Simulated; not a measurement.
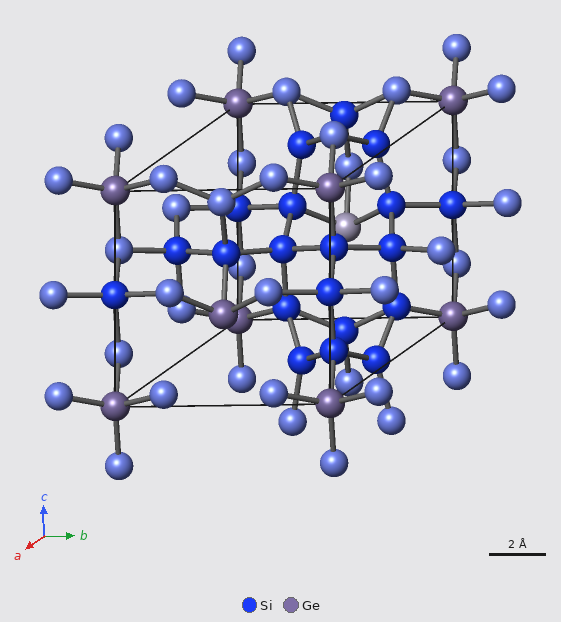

The structure as given in the input (ball-and-stick view of the reduced cell, seen at an oblique angle; neighbours outside the cell are drawn fainter). Near neighbours in the crystal (not all of them lie inside the picture): Si has 1 Ge at 2.39 to 2.48 Å and 3 Si at 2.33 to 2.39 Å; Si has 3 Si at 2.33 to 2.39 Å; Si has 4 Si at 2.36 to 2.38 Å; Ge has 4 Si at 2.39 to 2.41 Å; Ge has 3 Si at 2.48 Å.

Single-point calculation of Ge₂Si₁₃

- system: Ge₂Si₁₃ (15 atoms in the cell)
- method: DFT, RPBE, plane waves, PAW, no spin polarisation

The structure was built on a prototype by a generator; it need not be a known phase. Figures and captions count atoms from 1; the log counts them from 0 in places.

**The input**
```yaml
crystal:
  lattice:
    - [-5.515171, 5.515123, 0.041282]
    - [0.000905, 5.474418, -5.47282]
    - [-5.474424, -0.00089, -5.472805]
  atoms:
    - { symbol: Si, position: [0.6127384497, 0.6147337771, 0.1561050905] }
    - { symbol: Si, position: [0.1599902776, 0.1073032291, 0.6210642572] }
    - { symbol: Si, position: [0.9777097444, 0.4548980143, 0.1097226078] }
    - { symbol: Si, position: [0.5289815011, 0.9869866341, 0.4956558333] }
    - { symbol: Si, position: [0.9799688424, 0.454604167, 0.4543549] }
    - { symbol: Si, position: [0.528702887, 0.9870032335, 0.9869853729] }
    - { symbol: Si, position: [0.5289174904, 0.4957318283, 0.9868844559] }
    - { symbol: Si, position: [0.9778071824, 0.1099152518, 0.4547974285] }
    - { symbol: Si, position: [0.6158191798, 0.6142835464, 0.6141845396] }
    - { symbol: Si, position: [0.1594247447, 0.1085345001, 0.1084482357] }
    - { symbol: Si, position: [0.6128952495, 0.1560772309, 0.6147030983] }
    - { symbol: Si, position: [0.1599219129, 0.6212488296, 0.1069287465] }
    - { symbol: Si, position: [0.6282115935, 0.1233099326, 0.123234488] }
    - { symbol: Ge, position: [0.0045559594, 0.9978013468, 0.9976244295] }
    - { symbol: Ge, position: [0.3953340269, 0.5353670813, 0.5354481516] }
kpoints:
  mp_grid: { grid: [4, 4, 4] }
hamiltonian:
  xc: rpbe
scf:
  occupations: { method: gaussian, width: 0.02 }
output:
  forces: true
  eigenvalues: true
  stress: true
accuracy: medium
```

Command:
```bash
dft run input.yaml --threads 4 --pin off --max-ram 9216MiB --backend cpu --events-out ev --progress --plain --runs-dir out
```

**What the program printed**
```
Engine: dft, aarch64-unknown-linux-gnu
Pseudopotentials: kind: paw
Pseudopotential: Si, paw, valence charge 4, recommended cutoff 420 eV (normal), Si.paw
Pseudopotential: Ge, paw, valence charge 14, recommended cutoff 420 eV (normal), Ge.paw
Functional definition: RPBE
  parameter kappa = 0.804
  parameter beta = 0.06672455060314922
  exchange = rpbe_x(kappa = kappa, mu = beta*pi^2/3)
  correlation = pbe_c(beta = beta)
Crystal: 15 atoms, lattice volume = 331.764 Å³
Basis set: ecut = 420 eV, 6441 PW (Γ), exchange–correlation on 108×108×108 points (8 copies of the dense FFT grid, shifted against one another)
Bands: 55, of which v1, the nominal top of the filled ones, is band 40 counted from 1 (39 counted from 0)
Symmetry: 1 space group operations
Space group: P1 (ITA 1), of the structure as read, at distance tolerance 6.9e-5 Å
k-points: 36 of 64 (time reversal used)
Non-local potential: Si, projectors of the file, l = 0: 2, l = 1: 2, l = 2: 2
Non-local potential: Ge, projectors of the file, l = 0: 2, l = 1: 2, l = 2: 3, l = 3: 1
PAW form: soft (Blöchl's): semilocal exchange-correlation on the pseudo side does not see the compensation charge
PAW frozen core: Si, regenerated for the run's functional, and the local potential with it (the file was generated under x = pbe(κ = 0.804, μ = 0.2195149727645171), c = pbe(β = 0.06672455060314922))
PAW frozen core: Ge, regenerated for the run's functional, and the local potential with it (the file was generated under x = pbe(κ = 0.804, μ = 0.2195149727645171), c = pbe(β = 0.06672455060314922))
PAW one-centre angular grid: Si, 110 points (default); XC on 64 Gauss nodes
PAW one-centre angular grid: Ge, 590 points (default); XC on 64 Gauss nodes
Initial density: superposition of atomic densities (neutral atoms: chi_scale 0, normalization atom), corrected by the library's trained network
Initial wavefunctions: pseudopotential atomic-orbital guess
Functional: x = rpbe, c = pbe(β = 0.06672455060314922)
SCF iter   1: F=—  HF=-16904.639657 eV  |F-HF|=—  |Δ(HF+E_count)|=         —  Δρ=3.21e-3  dr2=6.85e-2  ethr=1.77e-3  ⟨swp⟩=7.2  Hψ=9206  notcnv=0  defer=33
preconditioner: auto → Resta (q_TF=auto, 2.152 Å⁻¹)  ε∞=5.2  [insulator: Δε(μ)=0.921 eV  Ē_g=7.675 eV  σ=0.020 eV  W_gap=1.00  n_scr=58 (ndim 8)  ℏωp=15.8 eV  f_vac=0.012  D(μ)=0.00/eV (n_scr^D=0)  ε∞_Penn≈5.2]
SCF iter   2: F=—  HF=-16904.633970 eV  |F-HF|=—  |Δ(HF+E_count)|=   5.69e-3  Δρ=1.77e-3  dr2=1.97e-2  ethr=8.57e-5  ⟨swp⟩=2.4  Hψ=3822  notcnv=0  defer=305
SCF iter   3: F=—  HF=-16904.635495 eV  |F-HF|=—  |Δ(HF+E_count)|=   1.52e-3  Δρ=7.34e-4  dr2=2.43e-3  ethr=2.46e-5  ⟨swp⟩=3.0  Hψ=3478  notcnv=0  defer=89
automatic band count: iteration 3 solves 49 bands in place of 55: the levels show a gap, and the empty bands left out lie too high to hold charge; the band table lists the bands solved (type scf.n_extra_bands for more)
SCF iter   4: F=—  HF=-16904.635436 eV  |F-HF|=—  |Δ(HF+E_count)|=   5.81e-5  Δρ=2.67e-4  dr2=4.65e-4  ethr=3.03e-6  ⟨swp⟩=2.0  Hψ=3112  notcnv=0  defer=89
SCF iter   5: F=—  HF=-16904.636079 eV  |F-HF|=—  |Δ(HF+E_count)|=   6.43e-4  Δρ=8.73e-5  dr2=8.95e-5  ethr=5.81e-7  ⟨swp⟩=2.0  Hψ=2754  notcnv=0  defer=89
SCF iter   6: F=—  HF=-16904.636214 eV  |F-HF|=—  |Δ(HF+E_count)|=   1.34e-4  Δρ=3.67e-5  dr2=9.80e-6  ethr=1.12e-7  ⟨swp⟩=2.0  Hψ=2794  notcnv=0  defer=89
SCF iter   7: F=—  HF=-16904.636242 eV  |F-HF|=—  |Δ(HF+E_count)|=   2.89e-5  Δρ=1.84e-5  dr2=1.38e-6  ethr=1.23e-8  ⟨swp⟩=2.7  Hψ=3161  notcnv=0  defer=89
SCF iter   8: F=—  HF=-16904.636244 eV  |F-HF|=—  |Δ(HF+E_count)|=   1.70e-6  Δρ=8.27e-6  dr2=3.99e-7  ethr=1.73e-9  ⟨swp⟩=2.0  Hψ=3128  notcnv=0  defer=89
SCF iter   9: F=-16904.636245 eV  HF=-16904.636245 eV  |F-HF|=1.06e-7  |Δ(HF+E_count)|=   9.13e-7  Δρ=2.75e-6  dr2=5.79e-8  ethr=1.25e-10  ⟨swp⟩=9.3  Hψ=8994  notcnv=0
SCF 1 converged in 9 iterations: F = -16904.636245 eV  dr2 = 5.79e-8
  greatest PAW one-centre occupation: 0.998 electrons in one spin orbital (limit 2), on the Ge atom at site 14 (counted from 0), in its partial waves of l = 2
```

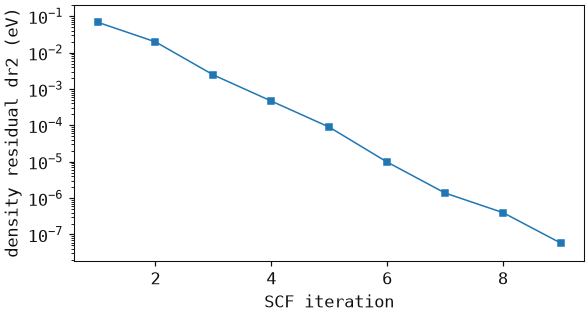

Convergence of the self-consistent field: density residual dr2 against the SCF iteration. The residual falls at every step.

```
SCF converged after 9 iterations
Free energy (F): -16904.636245 eV
Harris-Foulkes:  -16904.636245 eV  (|F-HF|=1.06e-7)
Internal energy: -16904.636245 eV  (E = F + TS)
E sigma→0 (E₀):  -16904.636245 eV
Fermi energy:    5.908167 eV
--- Per-component energies (eV) ---
  E_band       = -319.201556
  E_kinetic    = 739.224300
  E_local      = -6583.178571  (includes V_loc(G=0)·N_el)
  E_nonlocal   = 1163.247702
  E_hartree    = 2869.206942
  E_xc         = -866.445055
  E_vxc        = -730.114459  (∫ρ·V_xc dr)
  E_paw        = -10751.823839  (= ΣΔE_a)
  E_vpaw       = -646.792488  (= ΣTr[D̂ρ^β])
  E_aug_tail   = 0.000666  (compensation charges beyond the density's cutoff)
  E_ewald      = -3474.192796
  E_core_change = -0.675594  (= ΣΔE_core)
  E_smearing   = -0.000000  (= −TS)
  E_closure    = 0.000000  (closes the sum)
  Σ components = -16904.636245   (vs F -16904.636245, Δ=0.00e0)
--- Forces (eV/Å), atoms counted from 1 ---
  atom   1  Si    -0.02525918     0.02876679     0.00770868
  atom   2  Si    -0.01325803     0.03027522    -0.00132081
  atom   3  Si     0.01425284    -0.00064713    -0.00577622
  atom   4  Si    -0.00574135    -0.01463027     0.01510825
  atom   5  Si    -0.00054030     0.00212831    -0.00064292
  atom   6  Si     0.02587044    -0.02572310     0.01754381
  atom   7  Si     0.01442447     0.00598151     0.01421479
  atom   8  Si     0.00139694    -0.01552823    -0.00438657
  atom   9  Si    -0.00277521     0.00353295    -0.01117330
  atom  10  Si    -0.02801753     0.02736133     0.03047144
  atom  11  Si    -0.02780130     0.02521299     0.00671363
  atom  12  Si    -0.03276614     0.01206943    -0.00259467
  atom  13  Si    -0.00554058     0.00566279    -0.02416429
  atom  14  Ge     0.01586395    -0.01553840    -0.00011956
  atom  15  Ge     0.06994062    -0.06897436    -0.04163428
  max |Σ_I F_I| component: 5.20e-5 eV/Å
--- Stress (GPa, compression-positive) ---
        1.407142      -0.035323       0.009732
       -0.035323       1.407292      -0.011018
        0.009732      -0.011018       1.441705
  P = ⅓ Tr σ = 1.4187 GPa (14.187 kbar)
--- Band table (eV; the first three rows and the last of 36) ---
  k-point 0: bands = ["-18.6348", "-18.6346", "-18.6175", "-18.6050", "-18.6049", "-17.7682", "-17.7677", "-17.7375", "-17.7374", "-17.7180", "-6.2773", "-4.2863", "-3.9713", "-3.8196", "-3.8181", "-2.5521", "-2.1713", "-2.1690", "-1.8380", "-1.8365", "-1.7217", "-1.0088", "-0.2731", "-0.2656", "2.4633", "2.9664", "2.9771", "2.9862", "3.1960", "3.2214", "3.2277", "4.1414", "4.1490", "4.5932", "4.8173", "4.8228", "5.0648", "5.2485", "5.2716", "5.2787", "6.3459", "6.5523", "6.5639", "7.0573", "7.0583", "7.1685", "7.3069", "7.3169", "7.6758"]
  k-point 1: bands = ["-18.6348", "-18.6346", "-18.6175", "-18.6050", "-18.6049", "-17.7682", "-17.7677", "-17.7375", "-17.7374", "-17.7180", "-6.1119", "-4.6987", "-4.1086", "-3.7304", "-3.7081", "-3.0234", "-2.8114", "-2.1020", "-1.4393", "-1.1854", "-1.1005", "-0.7114", "0.0009", "0.1464", "2.1625", "2.4530", "2.4916", "2.8757", "2.9544", "3.2803", "3.3056", "3.5902", "3.7533", "3.7868", "4.2986", "4.5230", "4.8368", "4.8816", "5.1333", "5.2533", "6.6637", "6.8728", "6.9413", "7.2548", "7.6023", "7.8044", "7.8752", "8.1476", "8.1801"]
  k-point 2: bands = ["-18.6348", "-18.6346", "-18.6175", "-18.6050", "-18.6049", "-17.7682", "-17.7677", "-17.7375", "-17.7374", "-17.7180", "-5.8060", "-5.2404", "-4.0372", "-3.7149", "-3.5410", "-3.3689", "-3.2464", "-1.9554", "-1.1907", "-0.8122", "-0.6337", "-0.4455", "0.4063", "1.3791", "1.6187", "2.0227", "2.0805", "2.0819", "2.2530", "2.7705", "3.2967", "3.5369", "3.6749", "3.7500", "3.9715", "4.1739", "4.5187", "4.8611", "5.0528", "5.0907", "6.7435", "6.9131", "7.2303", "7.3263", "7.6033", "7.7480", "7.9815", "8.2020", "8.7862"]
  k-point 35: bands = ["-18.6348", "-18.6346", "-18.6175", "-18.6050", "-18.6049", "-17.7682", "-17.7677", "-17.7375", "-17.7374", "-17.7180", "-5.8055", "-5.2408", "-4.0378", "-3.7123", "-3.5427", "-3.3699", "-3.2474", "-1.9559", "-1.1953", "-0.8152", "-0.6263", "-0.4343", "0.4069", "1.3739", "1.6074", "2.0182", "2.0786", "2.0793", "2.2541", "2.7761", "3.3003", "3.5470", "3.6743", "3.7456", "3.9726", "4.1782", "4.5203", "4.8615", "5.0594", "5.0901", "6.7305", "6.9079", "7.2421", "7.3178", "7.6023", "7.7468", "7.9735", "8.2040", "8.7818"]
```

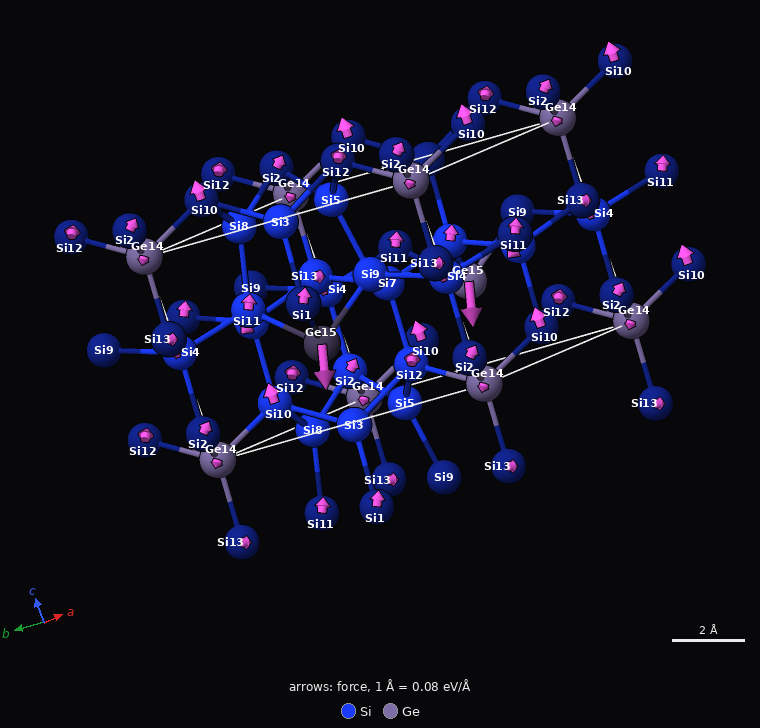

Forces on the atoms as pink arrows (ball-and-stick view of the reduced cell, seen at an oblique angle; neighbours outside the cell are drawn fainter; atoms are numbered from 1 in the order of the input); the smallest are left out. The largest act on Ge15 (0.11 eV/Å); Si10 (0.05 eV/Å); Si1, Si6, Si11, Si12 (0.04 eV/Å); Si2 (0.03 eV/Å). The geometry is not a stationary point of this energy.

**Key numbers**

```json
{"quantity": "outcome", "value": "converged"}
{"quantity": "space group (tolerance 0.01 Å)", "value": "Cm (8)"}
{"quantity": "electrons treated", "value": "80"}
{"quantity": "free energy", "value": "−16904.6362 eV"}
{"quantity": "Fermi energy", "value": "5.908 eV"}
{"quantity": "gap on the k-point mesh", "value": "0.88 eV"}
{"quantity": "pressure", "value": "1.42 GPa"}
{"quantity": "largest force (length of the vector)", "value": "0.107 eV/Å"}
{"quantity": "hardware", "value": "4 threads of Arm Neoverse V2, 24 GiB of memory available, shared host"}
{"quantity": "wall time", "value": "19 s (CPU time 76 s)"}
{"quantity": "peak memory", "value": "0.96 GiB"}
```

**Notes**

Settings chosen away from the usual ones: accuracy set to medium; hamiltonian.xc set to rpbe (from pbe); basis.ecutwfc removed.
